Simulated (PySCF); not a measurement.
**Geometry relaxation, with input and output: B$_{2}$SiH$_{4}$O$_{6}$**

The run: geometry relaxation of B$_{2}$SiH$_{4}$O$_{6}$. Method and program: PBE0-D3(BJ)/def2-SVP geometry optimisation, gas phase (PySCF 2.14.0).

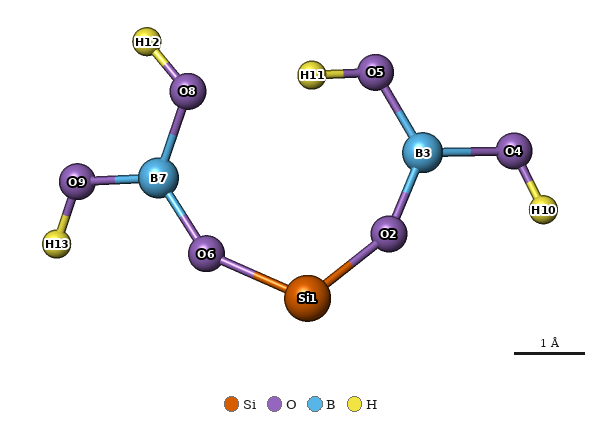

The input geometry (ball-and-stick view, seen on its broad side; atoms are numbered from 1 in the order of the input).

Summary

```tsv
quantity	value
outcome	converged
total energy	−792.211039 hartree
dipole moment	3.08 D
point group	C1
hardware	1 CPU thread, shared host
wall time	3.7 min
peak memory	0.77 GiB
```

Input file
```
{"job": {"xc": "PBE0", "basis": "def2-SVP", "d3": "d3bj", "grid": 2, "kind": "geom", "shake": 0.01}, "charge": 0, "multiplicity": 1}
Si    -0.055663    -2.133031    -0.154686
O      1.289519    -1.267174    -0.174084
B      1.993089    -0.112584    -0.000874
O      3.332414    -0.063626    -0.428944
O      1.512098     0.977077     0.598451
O     -1.331114    -1.054181    -0.267144
B     -1.807595     0.145664     0.035093
O     -1.234454     0.889998     1.035612
O     -2.893130     0.684191    -0.591941
H      3.606000    -0.881659    -0.811667
H      0.577115     0.927813     0.879055
H     -1.678648     1.725465     1.196990
H     -3.299422     0.144676    -1.308457
```

The first line tells a small driver script what to run in PySCF; the rest is the geometry in Å.

Run as:
```bash
OMP_NUM_THREADS=1 python <driver script> task.json out
```

Log
```
step   0  E = -792.20361139  max force = 0.048486
step   1  E = -792.20997789  max force = 0.027231
step   2  E = -792.21037359  max force = 0.004121
step   3  E = -792.20932533  max force = 0.010693
step   4  E = -792.21071114  max force = 0.008459
step   5  E = -792.21061629  max force = 0.005000
step   6  E = -792.21090884  max force = 0.002544
step   7  E = -792.21089975  max force = 0.002013
step   8  E = -792.21096834  max force = 0.001552
step   9  E = -792.21097342  max force = 0.001743
step  10  E = -792.21098993  max force = 0.000749
step  11  E = -792.21099670  max force = 0.000647
step  12  E = -792.21101222  max force = 0.000739
step  13  E = -792.21102731  max force = 0.000824
step  14  E = -792.21103930  max force = 0.000343
optimisation converged
```

Trajectory as extended XYZ (Å, eV, eV/Å), 15 frames, from step=0 to step=14
```
13
Properties=species:S:1:pos:R:3:forces:R:3 step=0 energy=-21556.95828
Si   -0.0557   -2.1330   -0.1547   -1.3274  -1.7828   0.0058
O     1.2895   -1.2672   -0.1741    0.7983   0.3155  -0.1651
B     1.9931   -0.1126   -0.0009    2.4933   0.6675  -0.3827
O     3.3324   -0.0636   -0.4289   -1.8256   0.7993   0.7971
O     1.5121    0.9771    0.5985   -0.4821   0.4063   0.2530
O    -1.3311   -1.0542   -0.2671    0.5893  -0.9500  -0.3399
B    -1.8076    0.1457    0.0351   -1.1410   1.3321   0.0148
O    -1.2345    0.8900    1.0356    0.3929  -0.1724   0.1742
O    -2.8931    0.6842   -0.5919   -0.4959  -0.3602  -0.7710
H     3.6060   -0.8817   -0.8117    0.2252  -0.8821  -0.3882
H     0.5771    0.9278    0.8791    0.2177   0.0250  -0.0847
H    -1.6786    1.7255    1.1970   -0.1231   0.1247  -0.0609
H    -3.2994    0.1447   -1.3085    0.6785   0.4771   0.9477
13
Properties=species:S:1:pos:R:3:forces:R:3 step=1 energy=-21557.13152
Si   -0.0845   -2.2170   -0.1314   -0.0264   0.2824  -0.0343
O     1.2664   -1.2645   -0.1499    0.1301   0.0029   0.1344
B     2.0022   -0.0771   -0.0118   -1.4003  -0.1668   0.3219
O     3.2097   -0.0139   -0.5692    1.2000  -0.0109  -0.4944
O     1.5107    1.0020    0.6333    0.1973  -0.0219  -0.0182
O    -1.3336   -1.0865   -0.2608   -0.1302  -0.0223  -0.0108
B    -1.8059    0.1505    0.0698    0.3392  -0.1843   0.0315
O    -1.2176    0.8161    1.1202   -0.1244   0.0591  -0.0118
O    -2.8203    0.7474   -0.6041    0.1212   0.2603   0.3483
H     3.4603   -0.8445   -0.9876   -0.0606   0.1177   0.0736
H     0.5989    0.9032    0.9474   -0.0696  -0.0491   0.0089
H    -1.6322    1.6735    1.2715    0.0206  -0.0050   0.0176
H    -3.1395    0.1963   -1.3139   -0.1969  -0.2621  -0.3667
13
Properties=species:S:1:pos:R:3:forces:R:3 step=2 energy=-21557.14229
Si   -0.0901   -2.1918   -0.1594   -0.0478   0.0191  -0.0241
O     1.2745   -1.2615   -0.1719    0.2018   0.1456  -0.0279
B     2.0192   -0.0823   -0.0500   -0.1315  -0.2119   0.1198
O     3.2872   -0.0458   -0.5393   -0.0905   0.0365  -0.0015
O     1.5302    1.0102    0.5698   -0.0766   0.0617  -0.0879
O    -1.3418   -1.0672   -0.2706    0.1227   0.0284   0.0610
B    -1.8150    0.1580    0.0892   -0.1443   0.0186   0.1007
O    -1.2781    0.8206    1.1682    0.2095  -0.1210  -0.1317
O    -2.8430    0.7459   -0.5746   -0.0806   0.0239  -0.1353
H     3.5462   -0.8877   -0.9224   -0.0370  -0.0250   0.0041
H     0.6046    0.9242    0.8502    0.0337   0.0108   0.0872
H    -1.7196    1.6628    1.3271    0.0152  -0.0286  -0.0223
H    -3.1599    0.2002   -1.3028    0.0255   0.0421   0.0579
13
Properties=species:S:1:pos:R:3:forces:R:3 step=3 energy=-21557.11376
Si   -0.0994   -2.2216   -0.1629    0.0620  -0.0194  -0.0238
O     1.2511   -1.2738   -0.1643    0.1808  -0.0603  -0.0543
B     1.9523   -0.0763   -0.0218    0.4049   0.1995   0.1048
O     3.2294    0.0127   -0.5190   -0.5498   0.0301   0.1675
O     1.4341    0.9877    0.6228    0.5322  -0.0966  -0.2541
O    -1.3433   -1.0946   -0.2813   -0.1575   0.0002  -0.0694
B    -1.7683    0.1520    0.0539   -0.1383  -0.1137  -0.1100
O    -1.1231    0.8179    1.0679   -0.4254   0.0768   0.1213
O    -2.8199    0.7540   -0.5627   -0.0282  -0.1563  -0.1443
H     3.5081   -0.8137   -0.9181   -0.0083  -0.0942  -0.0332
H     0.5156    0.8644    0.9147   -0.0113   0.0216   0.0359
H    -1.5147    1.6822    1.2357   -0.0068   0.0473   0.0257
H    -3.2075    0.1947   -1.2514    0.1459   0.1650   0.2339
13
Properties=species:S:1:pos:R:3:forces:R:3 step=4 energy=-21557.15147
Si   -0.0931   -2.1995   -0.1773    0.0082  -0.0316  -0.0208
O     1.2645   -1.2595   -0.1703    0.0664   0.0441  -0.0108
B     1.9879   -0.0756   -0.0202    0.3813  -0.0371   0.0037
O     3.2603   -0.0197   -0.5263   -0.4350   0.1011   0.1535
O     1.5028    0.9976    0.6330    0.1464  -0.0268  -0.1114
O    -1.3491   -1.0830   -0.2864   -0.0244  -0.0331  -0.0537
B    -1.7992    0.1533    0.0566   -0.0915  -0.0195  -0.0250
O    -1.1812    0.8273    1.0818   -0.0751   0.0439   0.0425
O    -2.8560    0.7392   -0.5659   -0.0427  -0.1159  -0.1412
H     3.5124   -0.8523   -0.9314   -0.0212  -0.0708  -0.0205
H     0.5837    0.8974    0.9318   -0.0146   0.0018  -0.0065
H    -1.5937    1.6819    1.2497   -0.0045   0.0162   0.0078
H    -3.2247    0.1784   -1.2617    0.1068   0.1276   0.1823
13
Properties=species:S:1:pos:R:3:forces:R:3 step=5 energy=-21557.14889
Si   -0.0866   -2.2017   -0.1983    0.0210   0.0396  -0.0118
O     1.2727   -1.2623   -0.1725    0.0347  -0.0468   0.0519
B     1.9988   -0.0786   -0.0294   -0.2571   0.0106  -0.0416
O     3.2677   -0.0374   -0.4995    0.2399  -0.0548  -0.0597
O     1.4863    1.0279    0.5397   -0.0376   0.0578  -0.0439
O    -1.3410   -1.0791   -0.2913   -0.0142   0.0578   0.0279
B    -1.8000    0.1466    0.0852   -0.0431  -0.0332   0.0078
O    -1.2123    0.7961    1.1451    0.0481  -0.0244  -0.0605
O    -2.8363    0.7538   -0.5478    0.0236   0.0742   0.0677
H     3.5280   -0.8881   -0.8635    0.0073   0.0147   0.0060
H     0.5503    0.9475    0.7869    0.0431  -0.0175   0.1593
H    -1.6336    1.6446    1.3239   -0.0076  -0.0122   0.0006
H    -3.1793    0.2160   -1.2651   -0.0581  -0.0657  -0.1038
13
Properties=species:S:1:pos:R:3:forces:R:3 step=6 energy=-21557.15685
Si   -0.0867   -2.1964   -0.1941   -0.0017   0.0218  -0.0146
O     1.2735   -1.2585   -0.1695   -0.0093  -0.0180   0.0670
B     2.0035   -0.0790   -0.0171   -0.1308   0.0152  -0.0652
O     3.2648   -0.0358   -0.5153    0.1303  -0.0124  -0.0198
O     1.5106    1.0177    0.5885   -0.0116   0.0126  -0.0112
O    -1.3455   -1.0789   -0.2920   -0.0036   0.0012  -0.0093
B    -1.8079    0.1489    0.0710    0.0106  -0.0077  -0.0024
O    -1.2068    0.8113    1.1147    0.0101   0.0146  -0.0106
O    -2.8535    0.7444   -0.5589    0.0201   0.0260   0.0413
H     3.5109   -0.8806   -0.9019    0.0020   0.0087   0.0046
H     0.5827    0.9358    0.8648    0.0178  -0.0267   0.0623
H    -1.6275    1.6609    1.2894   -0.0051  -0.0048   0.0035
H    -3.2038    0.1957   -1.2660   -0.0288  -0.0305  -0.0457
13
Properties=species:S:1:pos:R:3:forces:R:3 step=7 energy=-21557.15660
Si   -0.0920   -2.1928   -0.1991   -0.0097  -0.0001  -0.0194
O     1.2721   -1.2611   -0.1750    0.0516   0.0079  -0.0023
B     2.0080   -0.0859   -0.0181    0.0051   0.0104   0.0545
O     3.2710   -0.0290   -0.5197   -0.0525  -0.0491  -0.0237
O     1.5258    0.9923    0.6274   -0.0276   0.0123   0.0075
O    -1.3485   -1.0728   -0.2933    0.0688   0.0120   0.0373
B    -1.8071    0.1588    0.0617   -0.0688   0.0539   0.0209
O    -1.2062    0.8477    1.0886    0.0360  -0.1035  -0.0163
O    -2.8680    0.7345   -0.5607   -0.0375   0.0143  -0.0425
H     3.5175   -0.8639   -0.9265    0.0072  -0.0040  -0.0077
H     0.6068    0.8935    0.9275    0.0065   0.0469  -0.0048
H    -1.6382    1.6936    1.2538    0.0163  -0.0102  -0.0130
H    -3.2269    0.1707   -1.2532    0.0045   0.0091   0.0094
13
Properties=species:S:1:pos:R:3:forces:R:3 step=8 energy=-21557.15847
Si   -0.0896   -2.1923   -0.1939   -0.0076  -0.0002  -0.0157
O     1.2708   -1.2553   -0.1696   -0.0037   0.0138   0.0264
B     2.0032   -0.0777   -0.0177    0.0798  -0.0268   0.0090
O     3.2679   -0.0357   -0.5199   -0.0693   0.0246   0.0128
O     1.5238    1.0088    0.6166    0.0025  -0.0013  -0.0204
O    -1.3484   -1.0764   -0.2956   -0.0006  -0.0143  -0.0394
B    -1.8094    0.1541    0.0584   -0.0144  -0.0111   0.0269
O    -1.2006    0.8240    1.0925   -0.0076   0.0227   0.0034
O    -2.8662    0.7394   -0.5632    0.0081  -0.0214  -0.0218
H     3.5087   -0.8766   -0.9176   -0.0059  -0.0049  -0.0020
H     0.6039    0.9190    0.9167    0.0030  -0.0081  -0.0096
H    -1.6231    1.6724    1.2676   -0.0007   0.0058   0.0025
H    -3.2265    0.1819   -1.2608    0.0165   0.0212   0.0279
13
Properties=species:S:1:pos:R:3:forces:R:3 step=9 energy=-21557.15861
Si   -0.0895   -2.1962   -0.1867    0.0001   0.0115  -0.0163
O     1.2708   -1.2587   -0.1611   -0.0029  -0.0196   0.0673
B     2.0025   -0.0806   -0.0117   -0.0869   0.0161  -0.0695
O     3.2572   -0.0328   -0.5284    0.0896  -0.0119  -0.0151
O     1.5192    1.0108    0.6107   -0.0052   0.0011   0.0328
O    -1.3464   -1.0786   -0.2943   -0.0141   0.0012  -0.0032
B    -1.8075    0.1515    0.0630    0.0318   0.0132  -0.0071
O    -1.2049    0.8199    1.1020   -0.0028  -0.0068   0.0097
O    -2.8528    0.7444   -0.5697    0.0088   0.0172   0.0354
H     3.4968   -0.8745   -0.9258    0.0038   0.0085   0.0017
H     0.6008    0.9191    0.9143    0.0002  -0.0053   0.0010
H    -1.6257    1.6701    1.2732   -0.0016  -0.0022  -0.0013
H    -3.2061    0.1911   -1.2720   -0.0209  -0.0230  -0.0353
13
Properties=species:S:1:pos:R:3:forces:R:3 step=10 energy=-21557.15906
Si   -0.0912   -2.1951   -0.1891   -0.0004   0.0027  -0.0154
O     1.2700   -1.2591   -0.1620    0.0121  -0.0076   0.0385
B     2.0019   -0.0805   -0.0166   -0.0078   0.0070  -0.0270
O     3.2625   -0.0348   -0.5241   -0.0030  -0.0069  -0.0001
O     1.5176    1.0107    0.6057   -0.0005   0.0043   0.0056
O    -1.3474   -1.0769   -0.2962   -0.0050   0.0007  -0.0087
B    -1.8074    0.1529    0.0630    0.0049   0.0057  -0.0007
O    -1.2050    0.8189    1.1036    0.0018  -0.0028   0.0022
O    -2.8547    0.7459   -0.5668   -0.0021  -0.0010   0.0025
H     3.5050   -0.8768   -0.9185    0.0013  -0.0001  -0.0012
H     0.5990    0.9183    0.9082   -0.0003  -0.0026   0.0045
H    -1.6259    1.6687    1.2763   -0.0012  -0.0007   0.0005
H    -3.2099    0.1932   -1.2699    0.0001   0.0014  -0.0006
13
Properties=species:S:1:pos:R:3:forces:R:3 step=11 energy=-21557.15924
Si   -0.0919   -2.1953   -0.1880   -0.0016   0.0029  -0.0148
O     1.2697   -1.2599   -0.1581    0.0047  -0.0107   0.0333
B     2.0002   -0.0802   -0.0177    0.0136  -0.0015  -0.0137
O     3.2610   -0.0369   -0.5255   -0.0122   0.0062  -0.0006
O     1.5163    1.0122    0.6030    0.0007   0.0002   0.0002
O    -1.3466   -1.0757   -0.2993   -0.0017   0.0047  -0.0098
B    -1.8054    0.1541    0.0616   -0.0086  -0.0025   0.0096
O    -1.2055    0.8166    1.1059    0.0067  -0.0022  -0.0018
O    -2.8518    0.7488   -0.5678   -0.0025  -0.0001  -0.0056
H     3.5029   -0.8801   -0.9178   -0.0009  -0.0002  -0.0002
H     0.5993    0.9182    0.9099   -0.0005  -0.0001  -0.0001
H    -1.6268    1.6658    1.2801   -0.0005  -0.0011   0.0003
H    -3.2067    0.1979   -1.2726    0.0030   0.0044   0.0033
13
Properties=species:S:1:pos:R:3:forces:R:3 step=12 energy=-21557.15966
Si   -0.0960   -2.1959   -0.1819   -0.0058  -0.0008  -0.0130
O     1.2682   -1.2647   -0.1433    0.0127  -0.0128   0.0163
B     1.9968   -0.0822   -0.0200    0.0303   0.0050   0.0059
O     3.2570   -0.0409   -0.5306   -0.0380   0.0039  -0.0007
O     1.5118    1.0155    0.5910   -0.0051   0.0000   0.0018
O    -1.3462   -1.0724   -0.3076    0.0021   0.0062  -0.0155
B    -1.8027    0.1564    0.0596   -0.0108  -0.0156   0.0176
O    -1.2081    0.8058    1.1153    0.0059   0.0101  -0.0063
O    -2.8422    0.7608   -0.5721   -0.0017  -0.0043  -0.0114
H     3.4998   -0.8870   -0.9158    0.0003  -0.0031  -0.0009
H     0.5988    0.9177    0.9088    0.0017   0.0024  -0.0070
H    -1.6283    1.6547    1.2943    0.0005   0.0000   0.0028
H    -3.1944    0.2176   -1.2844    0.0079   0.0091   0.0103
13
Properties=species:S:1:pos:R:3:forces:R:3 step=13 energy=-21557.16007
Si   -0.1005   -2.1967   -0.1790   -0.0068  -0.0028  -0.0089
O     1.2670   -1.2711   -0.1225   -0.0002  -0.0167   0.0100
B     1.9919   -0.0846   -0.0200    0.0424   0.0015   0.0028
O     3.2494   -0.0489   -0.5379   -0.0400   0.0233   0.0051
O     1.5058    1.0208    0.5769    0.0009  -0.0140  -0.0036
O    -1.3438   -1.0672   -0.3220    0.0124   0.0132   0.0029
B    -1.7978    0.1587    0.0585   -0.0156  -0.0079   0.0049
O    -1.2118    0.7927    1.1284    0.0159  -0.0004  -0.0081
O    -2.8275    0.7763   -0.5762   -0.0139  -0.0041  -0.0183
H     3.4915   -0.8996   -0.9133   -0.0035  -0.0025   0.0027
H     0.5973    0.9204    0.9060   -0.0024   0.0023  -0.0066
H    -1.6326    1.6399    1.3143    0.0006  -0.0033   0.0011
H    -3.1744    0.2447   -1.2998    0.0104   0.0115   0.0159
13
Properties=species:S:1:pos:R:3:forces:R:3 step=14 energy=-21557.16040
Si   -0.1042   -2.1975   -0.1746   -0.0126   0.0011  -0.0064
O     1.2668   -1.2780   -0.1046    0.0099  -0.0175   0.0028
B     1.9893   -0.0886   -0.0175   -0.0011   0.0119   0.0027
O     3.2410   -0.0507   -0.5466   -0.0067   0.0067  -0.0055
O     1.5028    1.0201    0.5727   -0.0056  -0.0094   0.0089
O    -1.3409   -1.0619   -0.3329    0.0177   0.0103  -0.0006
B    -1.7943    0.1620    0.0549   -0.0124  -0.0144   0.0114
O    -1.2131    0.7840    1.1346    0.0095   0.0063  -0.0078
O    -2.8186    0.7881   -0.5804   -0.0001   0.0018  -0.0036
H     3.4839   -0.9034   -0.9171    0.0007  -0.0010   0.0020
H     0.5974    0.9174    0.9094   -0.0033   0.0045  -0.0067
H    -1.6344    1.6295    1.3269    0.0027  -0.0016   0.0018
H    -3.1613    0.2645   -1.3113    0.0014   0.0012   0.0010
```

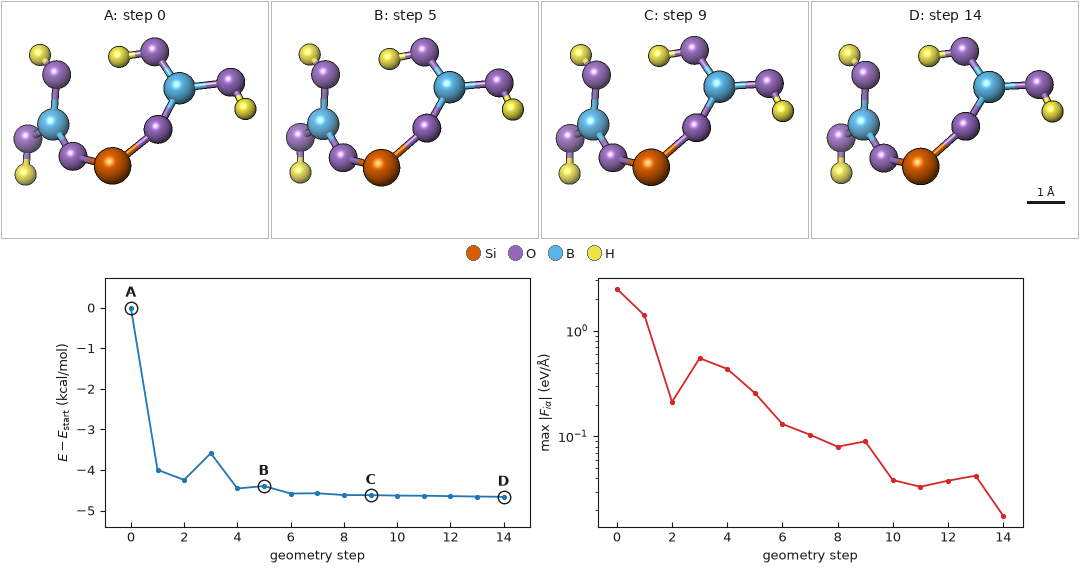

Frames of the relaxation (ball-and-stick view, seen at a tilt) above the curves, on which the letters mark them (steps are counted from 0).

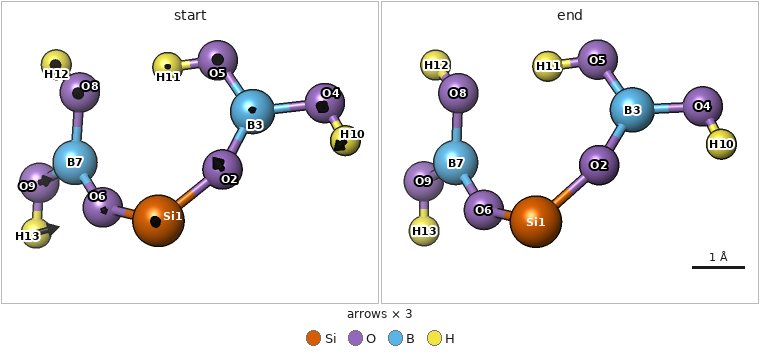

Before (left) and after (right) the relaxation, at one scale (ball-and-stick view, seen at a tilt). The black arrows give the displacements, magnified 3 times. H13 moves most after the best rigid fit: 0.16 Å. By element the largest moves are H 0.16 Å, O 0.13 Å, Si 0.09 Å, B 0.04 Å. Among the contacts that change: Si1–O2 1.600 → 1.652 Å, B3–O4 1.407 → 1.360 Å, O6–B7 1.326 → 1.362 Å, O2–B3 1.363 → 1.394 Å. Among the angles that change: B7–O9–H13 116.5° → 111.9°, O2–Si1–O6 106.9° → 103.8°, Si1–O2–B3 153.0° → 155.1°. Over 14 geometry steps the energy falls by 4.66 kcal/mol. The largest force component goes from 2.5 to 0.018 eV/Å. (Atoms are counted from 1 in the order of the input.)

Hardware used: one thread of Arm Neoverse V1. The machine was shared with other jobs.
